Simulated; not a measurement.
# H7OPSi2: energies of removing a hydrogen from a Python script

Wanted for H7OPSi2: energies of removing a hydrogen. SMILES: O[SiH2][SiH2]P.

Program: an electronic-structure code, driven from Python. Level of theory: r2SCAN0/def2-SVPD. These are calculated values, not measurements.

## Step 1: The structure

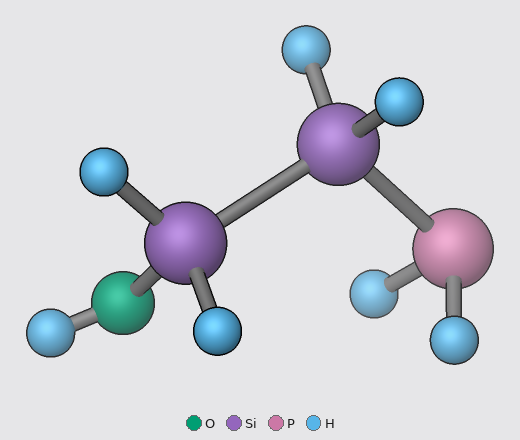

The starting structure, viewed from a chosen angle; oxygen teal, silicon purple, phosphorus pink, hydrogen blue.

No structure file is read: the coordinates are typed or built in the script.

## Step 2: Script

File bde_h7opsi2.py:

```python
from dataclasses import dataclass
import logging
import sys

import dft as az

logging.basicConfig(stream=sys.stdout, format='%(name)s: %(message)s')
log = logging.getLogger('run')
log.setLevel(logging.INFO)


@dataclass
class Options:
    basis_set: str = 'def2-SVPD'
    xc: str = 'r2scan0'


settings = Options()


def energy_of(molecule, charge=0, unpaired=0):
    calc = molecule.calculation().basis(gaussian=settings.basis_set).functional(settings.xc)
    if charge:
        calc = calc.charge(charge)
    if unpaired:
        calc = calc.spin('collinear', total=unpaired)
    report = calc.run(threads=1, backend='cpu').report
    if report['published_state_doubts']:
        print('  doubts:', report['published_state_doubts'])
    return report['free_energy_ev']

def without(molecule, index):
    rest = az.Crystal.molecule()
    for i, site in enumerate(molecule.cartesian_sites):
        if i != index:
            rest = rest.atom(site.symbol, site.position_ang)
    return rest

geometry_ang = [
    ('O', (1.5132, -0.1881, -1.4388)),
    ('Si', (1.2559, -0.2554, 0.202)),
    ('Si', (-0.9795, -0.5677, 0.7155)),
    ('P', (-2.2502, 0.9828, -0.2562)),
    ('H', (2.4391, -0.2421, -1.7251)),
    ('H', (2.0972, -1.3524, 0.7405)),
    ('H', (1.7492, 1.0198, 0.7781)),
    ('H', (-1.1967, -0.4777, 2.1846)),
    ('H', (-1.4528, -1.8981, 0.2467)),
    ('H', (-1.4755, 2.1086, 0.1077)),
    ('H', (-1.6999, 0.8702, -1.555)),
]
geometry = az.Crystal.molecule()
for symbol, xyz in geometry_ang:
    geometry = geometry.atom(symbol, xyz)

whole = energy_of(geometry, 0)
hydrogen = energy_of(az.Crystal.molecule().atom('H', (0, 0, 0)), 0, 1)
log.info(f'E(molecule) = {whole:.5f} eV, E(H) = {hydrogen:.5f} eV')
for index in [4, 6, 8]:
    radical = energy_of(without(geometry, index), 0, 1)
    log.info(f'H{index}: homolysis {23.060548 * (radical + hydrogen - whole):.1f} kcal/mol')
    anion = energy_of(without(geometry, index), -1)
    log.info(f'H{index}: loss of a proton {23.060548 * (anion - whole):.1f} kcal/mol')
```

## Step 3: The input behind the calls

The package turns the script's settings into the engine's input (first run):

```yaml
crystal:
  periodic: [false, false, false]
  atoms:
    - { symbol: O, position_ang: [1.5132, -0.1881, -1.4388] }
    - { symbol: Si, position_ang: [1.2559, -0.2554, 0.202] }
    - { symbol: Si, position_ang: [-0.9795, -0.5677, 0.7155] }
    - { symbol: P, position_ang: [-2.2502, 0.9828, -0.2562] }
    - { symbol: H, position_ang: [2.4391, -0.2421, -1.7251] }
    - { symbol: H, position_ang: [2.0972, -1.3524, 0.7405] }
    - { symbol: H, position_ang: [1.7492, 1.0198, 0.7781] }
    - { symbol: H, position_ang: [-1.1967, -0.4777, 2.1846] }
    - { symbol: H, position_ang: [-1.4528, -1.8981, 0.2467] }
    - { symbol: H, position_ang: [-1.4755, 2.1086, 0.1077] }
    - { symbol: H, position_ang: [-1.6999, 0.8702, -1.555] }
basis:
  gaussian:
    orbitals: def2-SVPD
hamiltonian:
  xc: r2scan0
```

## Step 4: The run

The run is started by

```
$ python bde_h7opsi2.py
```

What it wrote:

```text
run: E(molecule) = -27193.11337 eV, E(H) = -13.58464 eV
run: H4: homolysis 117.0 kcal/mol
run: H4: loss of a proton 365.5 kcal/mol
run: H6: homolysis 89.1 kcal/mol
run: H6: loss of a proton 386.8 kcal/mol
run: H8: homolysis 88.1 kcal/mol
run: H8: loss of a proton 371.4 kcal/mol
```

It took 2.8 min on 1 thread of Arm Neoverse V1, shared host; peak memory 0.78 GiB.

## Step 5: Inputs of later runs

The engine's inputs for some of the other runs:

Run 2, against run 1:

```diff
@@ -4,11 +4 @@
-    - { symbol: O, position_ang: [1.5132, -0.1881, -1.4388] }
-    - { symbol: Si, position_ang: [1.2559, -0.2554, 0.202] }
-    - { symbol: Si, position_ang: [-0.9795, -0.5677, 0.7155] }
-    - { symbol: P, position_ang: [-2.2502, 0.9828, -0.2562] }
-    - { symbol: H, position_ang: [2.4391, -0.2421, -1.7251] }
-    - { symbol: H, position_ang: [2.0972, -1.3524, 0.7405] }
-    - { symbol: H, position_ang: [1.7492, 1.0198, 0.7781] }
-    - { symbol: H, position_ang: [-1.1967, -0.4777, 2.1846] }
-    - { symbol: H, position_ang: [-1.4528, -1.8981, 0.2467] }
-    - { symbol: H, position_ang: [-1.4755, 2.1086, 0.1077] }
-    - { symbol: H, position_ang: [-1.6999, 0.8702, -1.555] }
+    - { symbol: H, position_ang: [0.0, 0.0, 0.0] }
@@ -19,0 +10,3 @@
+magnetization:
+  spin_polarized: true
+  initial_magnetization: 1.0
```

Run 5, against run 1:

```diff
@@ -10 +9,0 @@
-    - { symbol: H, position_ang: [1.7492, 1.0198, 0.7781] }
@@ -19,0 +19,3 @@
+magnetization:
+  spin_polarized: true
+  initial_magnetization: 1.0
```

Run 8, against run 1:

```diff
@@ -12 +11,0 @@
-    - { symbol: H, position_ang: [-1.4528, -1.8981, 0.2467] }
@@ -19,0 +19 @@
+total_charge: -1.0
```

## Step 6: What the script built

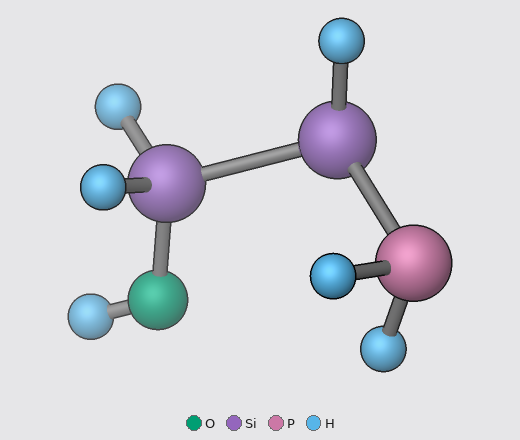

The system of run 8 as the script built it (10 atoms; oxygen teal, silicon purple, phosphorus pink, hydrogen blue).

## Step 7: The runs side by side

From the records of these 8 runs:

| run | system | unpaired or total moment | energy (eV) | <S²> | SCF cycles | CPU time (s) |
| --- | --- | --- | --- | --- | --- | --- |
| 1 | H7OPSi2 | not set | -27193.1134 | 0.00 | 16 | 12 |
| 2 | H | 1 | -13.5846 | 0.75 | 7 | 0.29 |
| 3 | H6OPSi2 | 1 | -27174.4564 | 0.76 | 41 | 71 |
| 4 | H6OPSi2, charge -1 | not set | -27177.2643 | 0.00 | 16 | 11 |
| 5 | H6OPSi2 | 1 | -27175.6642 | 0.76 | 17 | 23 |
| 6 | H6OPSi2, charge -1 | not set | -27176.3406 | 0.00 | 16 | 11 |
| 7 | H6OPSi2 | 1 | -27175.7085 | 0.76 | 21 | 25 |
| 8 | H6OPSi2, charge -1 | not set | -27177.0088 | 0.00 | 17 | 11 |

Totals carry meaning only in balanced differences at one level of theory.

## Step 8: Results

| quantity | value |
| --- | --- |
| weakest bond to hydrogen among those tried (homolysis) | H8 (counted from 0), 88.1 kcal/mol |
| easiest loss of a proton among those tried | H4, 365.5 kcal/mol |
| runs compared | 8 |

What this shows: Atoms are numbered as in the script, from 0. The fragments aren't relaxed and zero-point energy is left out, so these aren't bond dissociation enthalpies. Losing a bare proton in the gas phase costs far more than homolysis, as charges must be parted. All 8 runs converged, in 7 to 41 cycles. The geometry is a force-field or estimated start, not a minimum of this method, and the basis set is short of its limit. All parts are taken at fixed geometry, without zero-point energy.
